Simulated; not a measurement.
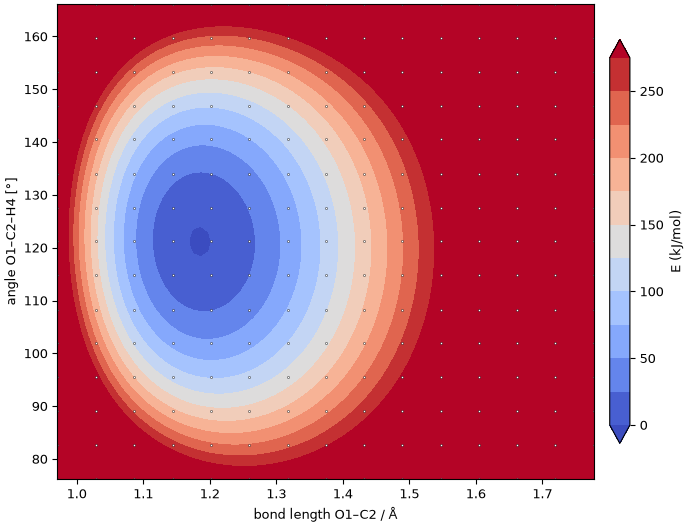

CH₃AsO, SMILES O=C[AsH2]. 
- The first coordinate is: bond length O1–C2; the second: angle O1–C2–H4.
- Nothing is relaxed (all other coordinates rigid).
- The grid has 15 × 15 points.
- Points are written as (first, second).
- Energies: kJ/mol, counted from the lowest grid point.
- The reference is spin-restricted, which grows unreliable where a bond is stretched far.
- Theory: RKS BHLYP-D4/def2-TZVP.

In the figure: filled contours, dots at the grid points, one colour for all values above the top of the scale. Between grid points the surface is interpolated.

### Estimate the position of the minimum and the force constants in these coordinates.

The interpolated minimum is at bond length O1–C2 ≈ 1.185 Å, angle O1–C2–H4 ≈ 121.2°. The curvatures there are about 92 eV/Å² and 10 eV/rad², with a cross term of about 1 eV/(Å·rad). Round the minimum the two coordinates are nearly uncoupled. (1 eV is 96.5 kJ/mol.)

The run behind this (6 atoms in its input) needed 9.5 min of wall time on one thread of Intel Xeon 6975P-C (Granite Rapids). The command was `dft run input.yaml --threads 1 --pin off --max-ram 2560MiB --backend cpu --events-out ev --progress --plain --runs-dir out`. The host was shared, and the program was a development build.
